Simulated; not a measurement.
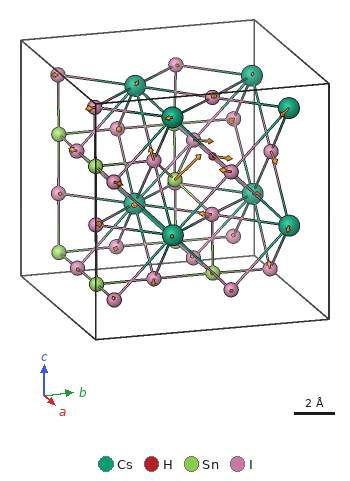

A relaxation of a defect cell of composition Cs8HSn8I24. The starting structure is drawn; orange arrows show the displacements, at their true length.

A ball-and-stick model of the cell of the calculation (origin shifted), seen slightly off an axis.

These are results of an electronic-structure code, DFT, PBEsol, PAW, plane waves, not measurements.

Input
```yaml
crystal:
  lattice:
    - [12.314462, 0.000000, 0.000000]
    - [0.000000, 12.314462, 0.000000]
    - [0.000000, 0.000000, 12.314462]
  atoms:
    - { symbol: Cs, position: [0.001433, 0.995651, 0.001854], spin: 0.111 }
    - { symbol: Cs, position: [0.000162, 0.998940, 0.501051] }
    - { symbol: Cs, position: [0.000596, 0.501866, 0.999682] }
    - { symbol: Cs, position: [0.998912, 0.499162, 0.500153] }
    - { symbol: Cs, position: [0.501941, 0.999721, 0.002911] }
    - { symbol: Cs, position: [0.497888, 0.999631, 0.501675] }
    - { symbol: Cs, position: [0.500526, 0.498580, 0.000048] }
    - { symbol: Cs, position: [0.501583, 0.497115, 0.499340] }
    - { symbol: H, position: [0.251206, 0.249994, 0.248272], spin: 0.111 }
    - { symbol: Sn, position: [0.252061, 0.250993, 0.753080] }
    - { symbol: Sn, position: [0.249537, 0.749430, 0.248534] }
    - { symbol: Sn, position: [0.250413, 0.753267, 0.748028] }
    - { symbol: Sn, position: [0.748412, 0.246621, 0.250438] }
    - { symbol: Sn, position: [0.751223, 0.251818, 0.752069] }
    - { symbol: Sn, position: [0.750419, 0.751167, 0.248990] }
    - { symbol: Sn, position: [0.753807, 0.750693, 0.748985] }
    - { symbol: Sn, position: [0.124476, 0.129464, 0.125042], spin: 0.111 }
    - { symbol: I, position: [0.247163, 0.248726, 0.001206], spin: 0.111 }
    - { symbol: I, position: [0.250697, 0.249222, 0.498032], spin: 0.111 }
    - { symbol: I, position: [0.250124, 0.750204, 0.000168] }
    - { symbol: I, position: [0.249672, 0.745398, 0.499194] }
    - { symbol: I, position: [0.751407, 0.248489, 0.000240] }
    - { symbol: I, position: [0.750520, 0.252474, 0.500611] }
    - { symbol: I, position: [0.749014, 0.750098, 0.998048] }
    - { symbol: I, position: [0.749050, 0.748043, 0.501436] }
    - { symbol: I, position: [0.000810, 0.248796, 0.249795], spin: 0.111 }
    - { symbol: I, position: [0.999921, 0.247922, 0.749855] }
    - { symbol: I, position: [0.002357, 0.747838, 0.246639] }
    - { symbol: I, position: [0.001744, 0.750860, 0.749488] }
    - { symbol: I, position: [0.500819, 0.250214, 0.249924], spin: 0.111 }
    - { symbol: I, position: [0.498336, 0.250642, 0.748919] }
    - { symbol: I, position: [0.502170, 0.747380, 0.250587] }
    - { symbol: I, position: [0.498183, 0.749914, 0.748961] }
    - { symbol: I, position: [0.246499, 0.999915, 0.250916], spin: 0.111 }
    - { symbol: I, position: [0.248099, 0.000014, 0.749938] }
    - { symbol: I, position: [0.249182, 0.500974, 0.246787], spin: 0.111 }
    - { symbol: I, position: [0.247274, 0.497652, 0.748802] }
    - { symbol: I, position: [0.749038, 0.002142, 0.250801] }
    - { symbol: I, position: [0.750132, 0.997891, 0.751081] }
    - { symbol: I, position: [0.748807, 0.500611, 0.249935] }
    - { symbol: I, position: [0.748456, 0.499743, 0.751423] }
  symmetry: { detect: false }
kpoints:
  mp_grid: { grid: [1, 1, 1], shift: [0.25, 0.25, 0.25] }
hamiltonian:
  xc: pbesol
magnetization:
  spin_polarized: true
scf:
  occupations: { method: fermi_dirac, width: 0.01 }
relax:
  f_tol: 0.03
  max_steps: 80
  escape_saddle: false
  adjacent_minimum: "off"
output:
  forces: true
  eigenvalues: true
  populations: true
  write_density: true
  write_potential: true
  elf: true
  volumetric_format: npy
```

Run as
```bash
dft run in.yaml --threads 4 --pin off --max-ram 61750MiB --runs-dir r --events-out ev --progress --plain --backend cuda --devices 0, --max-vram 37GiB
```

Question: Which element moves most?

Answer: Tin: up to 2.10 Å, against 1.13 Å for iodine.

Question: What happened in the run?

Answer: Over 32 accepted moves (34 points after the start) the energy falls by 4.692 eV per cell of the calculation. The largest force component goes from 3.5 to 0.025 eV/Å. 2 steps only repeated the SCF at the same geometry. The forces were under the threshold at step 11 (counted from 0), but the run went on from there. The largest move is that of Sn17, 2.10 Å along [2 2 3]. Largest moves by element: Sn 2.10 Å, I 1.13 Å, H 1.11 Å, Cs 0.70 Å. The cell stays as it was. Near-neighbour distances that change, for instance: Cs1–Sn17 2.704 → 5.112 Å, Sn17–I19 5.068 → 3.195 Å, Cs4–I36 4.386 → 5.434 Å, Cs2–I26 4.364 → 5.331 Å. New near contacts form, among them: H9–Sn17 (2.63 → 1.80 Å), Sn17–I19 (5.07 → 3.19 Å). Bond angles that change, for instance: Cs4–I26–Sn17 144.7° → 102.7°, Cs6–I34–Sn17 143.6° → 107.8°, Sn10–I18–Sn17 127.1° → 161.1°.

Run time: the run behind this (41 atoms in its input, 3 SCF iterations) took 83 s of wall time on one NVIDIA H100 GPU, with 4 threads of AMD EPYC 7R13. The host was shared, so the time is rough. The program was a development build.
